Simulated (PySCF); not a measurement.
Input file:

```
{"job": {"kind": "uv", "xc": "PBE0", "basis": "def2-SVPD", "nstates": 6, "ntriplets": 2}, "charge": 0, "multiplicity": 1}
C      2.176460     0.151229     0.049090
B      0.823634    -0.495461    -0.430011
P     -0.562356    -0.918584     0.716906
Si    -2.314559     0.154505    -0.131923
H      2.361727     1.079701    -0.492158
H      3.019518    -0.499272    -0.185056
H      2.217022     0.375684     1.113677
H      0.696908    -0.815483    -1.553373
H     -0.291465    -0.109104     1.803044
H     -2.677829    -0.541347    -1.364962
H     -2.078637     1.573350    -0.426269
H     -3.369224     0.044096     0.875007
```

Command:

```sh
OMP_NUM_THREADS=1 python probes_run.py task.json out
```

Geometry: GFN2-xTB.

Computed with PySCF, PBE0/def2-SVPD, SCF density, gas phase.

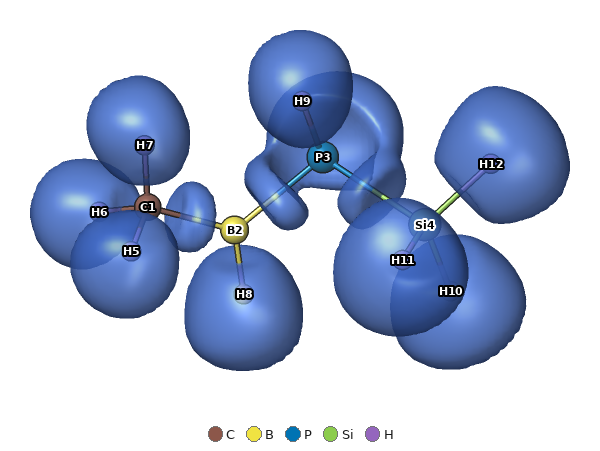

CH$_{8}$BPSi (SMILES CBP[SiH3]). Isosurface of the ELF at 0.8 (blue), seen at a tilt. Only the valence region is drawn (cores and ρ < 0.01 e/Å³ removed).

Question: What do the ELF domains correspond to?

Answer: The surface consists of one region between bonded B–C atoms (shared pairs), eight regions around hydrogen nuclei and one region on P in which the atom's valence shell and bonds are merged. Profiles from the grid: C–B (1.57 Å): the ELF peaks at about 1 between the atoms, as expected for a shared electron pair. B–P (1.85 Å): the ELF peaks at about 0.95 between the atoms: a shared electron pair.

Time and hardware: a run of the TDDFT PBE0/def2-SVPD calculation behind this (12 atoms in its input) took 15 s of wall time on one thread of Arm Neoverse V1, with a peak memory of 0.67 GiB. The host was shared with other jobs, which can slow a run.
